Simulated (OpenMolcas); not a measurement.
**NBrO (nitrosyl bromide) at 6 levels**

Aim: a comparison of 6 runs (HF/STO-3G, B3LYP/LANL2DZ, PBE/cc-pVDZ, B3LYP/6-31G*, B3LYP/aug-cc-pVDZ, MP2/6-31G**) of NBrO (nitrosyl bromide). 

The results are computed with OpenMolcas 26.06.

5 further runs of the same task are left out: 2 that didn't finish, 3 set aside as unsound or not needed.

**1. The molecule**

The species is NBrO (3 atoms), meant as a singlet with charge 0. SMILES: `O=NBr`. The shape is that of a GFN2-xTB optimisation.

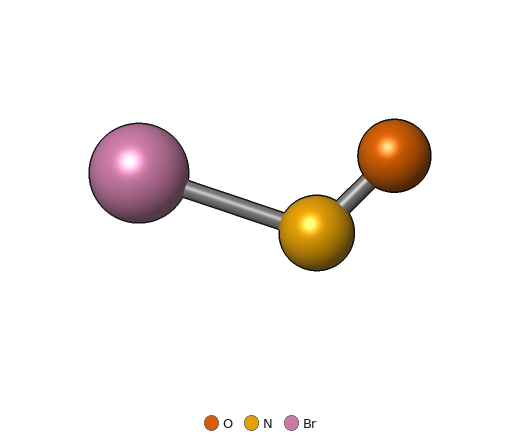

The structure, seen from a chosen angle (oxygen orange, nitrogen amber, bromine pink).

**2. Energy and forces at HF/STO-3G (run 1)**

The input, mol.inp:

```
>>> EXPORT MOLCAS_PRINT=2

&GATEWAY
  BasLib=$CurrDir
  Coord
  3
  angstrom
  O        0.940720      -0.638530       0.448830
  N       -0.074760      -0.582070      -0.103500
  Br      -0.865960       1.220600      -0.345330
  Basis=STO-3G
  Group=NoSym

&SEWARD

&SCF
  Thresholds=1e-10 1e-07 1e-07 1e-05
  PrOrbitals=1

&ALASKA
```

The basis set STO-3G is read from a file made from the Basis Set Exchange's data (not shown).

Launch:

```
$ export MOLCAS_MEM=1860
$ pymolcas mol.inp > mol.log
```

Output:

```text
--- Start Module: gateway ---
[...]
--- Stop Module: gateway /rc=_RC_ALL_IS_WELL_ ---
[...]
      Basis functions           28
[...]
--- Start Module: scf ---
[...]
       Convergence after  15 Iterations
[...]
::    Total SCF energy                              -2672.1586776540
[...]
      Total spin, S                                     0.0000000000
[...]
      Total electronic charge=   50.000000
      Total            charge=   -0.000000
[...]
      Dipole Moment (debye):
      Origin of the operator (angstrom)=   -0.4989    0.7158   -0.1976
                   X=  6.4448E-01               Y= -5.0681E-01               Z=  3.0006E-01           Total=  8.7307E-01
      Quadrupole Moment (debye*angstrom):
[...]
--- Stop Module: scf /rc=_RC_ALL_IS_WELL_ ---
--- Start Module: alaska ---
[...]
 *              Molecular gradients               *
 **************************************************
  Irreducible representation: a
 ------------------------------------------------------------------------------------------
                              X                       Y                       Z
 ------------------------------------------------------------------------------------------
  O1               -1.13623098246173E-01   -5.70059747669127E-03   -6.30889681663866E-02
  N2                1.22428053587594E-01    1.06410242610266E-03    6.74335652644711E-02
  BR3              -8.80495534141623E-03    4.63649505057973E-03   -4.34459709806756E-03
 ------------------------------------------------------------------------------------------
--- Stop Module: alaska /rc=_RC_ALL_IS_WELL_ ---
[...]
```

It took 2 s on 1 thread of Arm Neoverse V1, shared host; peak memory 0.37 GiB.

**3. A calculation of the kind “frequencies at the given shape” at B3LYP/LANL2DZ (core potential) (run 2)**

The input, mol.xyz:

```xyz
3

O      0.940720    -0.638530     0.448830
N     -0.074760    -0.582070    -0.103500
Br    -0.865960     1.220600    -0.345330
```

The input, test.input:

```
* BrNO Kohn-Sham DFT
>>> EXPORT MOLCAS_PRINT=2

&GATEWAY
  Coord=mol.xyz
  Basis=LANL2DZ
  Group=NoSym

&SEWARD

&SCF
  KSDFT=B3LYP
  PrOrbitals=1

&MCKINLEY
```

Launch:

```
$ export MOLCAS_MEM=1860
$ pymolcas test.input > test.log
```

Output:

```text
--- Start Module: gateway ---
[...]
--- Stop Module: gateway /rc=_RC_ALL_IS_WELL_ ---
[...]
      Basis functions           26
[...]
       Convergence after  19 Iterations
[...]
::    Total KS-DFT energy                            -143.0181591339
[...]
      Total spin, S                                     0.0000000000
[...]
      Total electronic charge=   22.000000
      Total            charge=   -0.000000
[...]
      Dipole Moment (debye):
      Origin of the operator (angstrom)=   -0.4989    0.7158   -0.1976
                   X=  3.5493E-01               Y= -3.0814E-01               Z=  1.6214E-01           Total=  4.9721E-01
      Quadrupole Moment (debye*angstrom):
[...]
--- Start Module: alaska ---
--- Stop Module: alaska /rc=_RC_ALL_IS_WELL_ ---
--- Start Module: slapaf ---
[...]
     Frequency:       393.76    695.77   1918.98
[...]
        Frequency:          393.76 cm-1
      ---------------------------------
[...]
        Frequency:          695.77 cm-1
      ---------------------------------
[...]
        Frequency:         1918.98 cm-1
      ---------------------------------
[...]
--- Stop Module: slapaf /rc=_RC_ALL_IS_WELL_ ---
[...]
```

Wall time 17 s (1 thread of Arm Neoverse V1, shared host); peak memory 0.37 GiB.

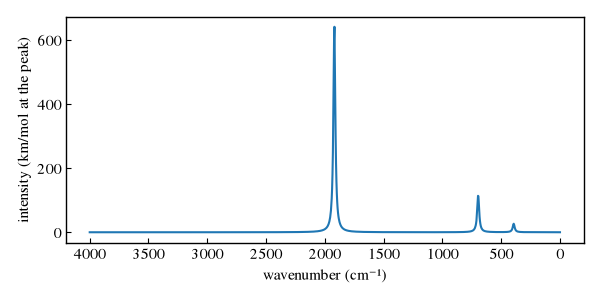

Harmonic infrared spectrum, unscaled, lines broadened by 10 cm⁻¹.

Run 3 isn't shown in full; the table further down has it.

**4. Energy and gradient at B3LYP/6-31G(d) (spherical functions) (run 4)**

The input, input.xyz:

```xyz
3

O      0.940720    -0.638530     0.448830
N     -0.074760    -0.582070    -0.103500
Br    -0.865960     1.220600    -0.345330
```

The input, calc.inp:

```
* BrNO Kohn-Sham DFT

&GATEWAY
 BasLib
 $CurrDir
 Coord
 input.xyz
 Basis
 6-31Gs
 Group
 NoSym

&SEWARD
 GridInput
 Grid=UltraFine
 End of Grid

&SCF
 KSDFT
 B3LYP
 Thresholds
 1e-10 1e-07 1e-07 1e-05
 PrOrbitals
 1 1

&ALASKA
```

The basis set 6-31G* is read from a file made from the Basis Set Exchange's data (not shown).

Launch:

```
$ export MOLCAS_MEM=1860
$ pymolcas calc.inp > calc.log
```

Output:

```text
--- Start Module: gateway ---
[...]
--- Stop Module: gateway /rc=_RC_ALL_IS_WELL_ ---
[...]
      Basis functions           60
[...]
--- Start Module: scf ---
[...]
       Convergence after  17 Iterations
[...]
::    Total KS-DFT energy                           -2703.7624760449
[...]
      Total spin, S                                     0.0000000000
[...]
      Total electronic charge=   50.000000
      Total            charge=   -0.000000
[...]
      Dipole Moment (debye):
      Origin of the operator (angstrom)=   -0.4989    0.7158   -0.1976
                   X=  4.9350E-01               Y= -7.0146E-01               Z=  1.9617E-01           Total=  8.7981E-01
      Quadrupole Moment (debye*angstrom):
[...]
--- Stop Module: scf /rc=_RC_ALL_IS_WELL_ ---
[...]
--- Start Module: alaska ---
[...]
 *              Molecular gradients               *
 **************************************************
  Irreducible representation: a
 ------------------------------------------------------------------------------------------
                              X                       Y                       Z
 ------------------------------------------------------------------------------------------
  O1               -4.74749728510915E-04   -3.52109090227604E-03   -6.38474158247249E-04
  N2               -1.07695158003960E-02    3.36930937593962E-02   -2.31029091773571E-03
  BR3               1.12442655289726E-02   -3.01720028570891E-02    2.94876507598207E-03
 ------------------------------------------------------------------------------------------
--- Stop Module: alaska /rc=_RC_ALL_IS_WELL_ ---
[...]
```

Run time: 11 s. Hardware: 1 thread of Arm Neoverse V1, shared host; peak memory 0.4 GiB.

Run 5 isn't shown in full; the table further down has it.

**5. A single-point energy at MP2/6-31G(d,p) (spherical functions) (run 6)**

The input, test.input:

```
* BrNO MP2

&gateway
  baslib
  $CurrDir
  coord
  3
  angstrom
  O        0.940720      -0.638530       0.448830
  N       -0.074760      -0.582070      -0.103500
  Br      -0.865960       1.220600      -0.345330
  basis
  6-31Gss
  group
  NoSym

&seward

&scf
  thresholds
  1e-10 1e-07 1e-07 1e-05
  prorbitals
  0

&mbpt2
  frozen
  11
```

The basis set 6-31G** is read from a file made from the Basis Set Exchange's data (not shown).

Launch:

```
$ export MOLCAS_MEM=1860
$ pymolcas test.input > test.log
```

Output:

```text
--- Start Module: gateway ---
[...]
--- Stop Module: gateway /rc=_RC_ALL_IS_WELL_ ---
[...]
      Basis functions           60
[...]
--- Start Module: scf ---
[...]
       Convergence after  17 Iterations
[...]
::    Total SCF energy                              -2701.2996341500
[...]
      Total spin, S                                     0.0000000000
[...]
      Total electronic charge=   50.000000
      Total            charge=   -0.000000
[...]
      Dipole Moment (debye):
      Origin of the operator (angstrom)=   -0.4989    0.7158   -0.1976
                   X=  2.6263E-01               Y= -6.2992E-01               Z=  7.6891E-02           Total=  6.8680E-01
      Quadrupole Moment (debye*angstrom):
[...]
--- Stop Module: scf /rc=_RC_ALL_IS_WELL_ ---
[...]
--- Start Module: mbpt2 ---
[...]
WARNING!
Default frozen orbitals as non valence orbitals is overwritten by user input.
Default values:  16
[...]
       Reference weight ( Cref**2 )         =        0.84247
::    Total MBPT2 energy                            -2701.9045640241
[...]
      Total MBPT2 calculations                           0.08      0.11
--- Stop Module: mbpt2 /rc=_RC_ALL_IS_WELL_ ---
[...]
```

Wall time 3.6 s (1 thread of Arm Neoverse V1, shared host); peak memory 0.39 GiB.

**6. All runs side by side**

| run | level | SCF convergence threshold | temperature | energy (Eh) | dipole moment (D) of the reference | HOMO energy (eV) | LUMO energy (eV) | wall time |
| --- | --- | --- | --- | --- | --- | --- | --- | --- |
| 1 | HF/STO-3G | 1e-10 | – | -2672.158678 | 0.87 | -8.29 | 4.96 | 2 s |
| 2 | B3LYP/LANL2DZ (core potential) | – | 298.15 | -143.018159 | 0.50 | -7.85 | -4.03 | 17 s |
| 3 | PBE/cc-pVDZ | 1e-10 | – | -2703.531801 | 0.83 | -6.55 | -4.40 | 12 s |
| 4 | B3LYP/6-31G* (spherical functions) | 1e-10 | – | -2703.762476 | 0.88 | -7.78 | -3.69 | 11 s |
| 5 | B3LYP/aug-cc-pVDZ | 1e-10 | – | -2704.075184 | 0.78 | -7.99 | -3.93 | 23 s |
| 6 | MP2/6-31G** (spherical functions) | 1e-10 | – | -2701.904564 | 0.69 | -11.24 | 1.39 | 3.6 s |

**7. What came out**

| quantity | value |
| --- | --- |
| run 6: total energy | -2701.90456 Eh |
| run 6: dipole moment (mean-field density) | 0.69 D |
| run 6: HOMO energy (Hartree–Fock orbitals) | -11.24 eV |
| run 6: LUMO energy (Hartree–Fock orbitals) | 1.39 eV |
| run 6: HOMO–LUMO gap (Hartree–Fock orbitals) | 12.63 eV |
| run 6: correlation energy (11 core orbitals frozen) | -604.9 mEh |

In words: Over runs 1, 2, 3, 4, 5 the dipole moment (its size) runs from 0.50 D (B3LYP/LANL2DZ) to 0.88 D (B3LYP/6-31G*). The two ends differ in basis and core potential. Over runs 1, 2, 3, 4, 5 the HOMO–LUMO gap runs from 2.15 eV (PBE/cc-pVDZ) to 13.25 eV (HF/STO-3G). The two ends differ in method and basis. Totals of different functionals can't be ranked against each other. Some runs of one species differ in core potentials or relativity; totals across that change don't compare. In run 1 the basis is minimal, so the values are rough. All runs together took 69 s, the longest 23 s.
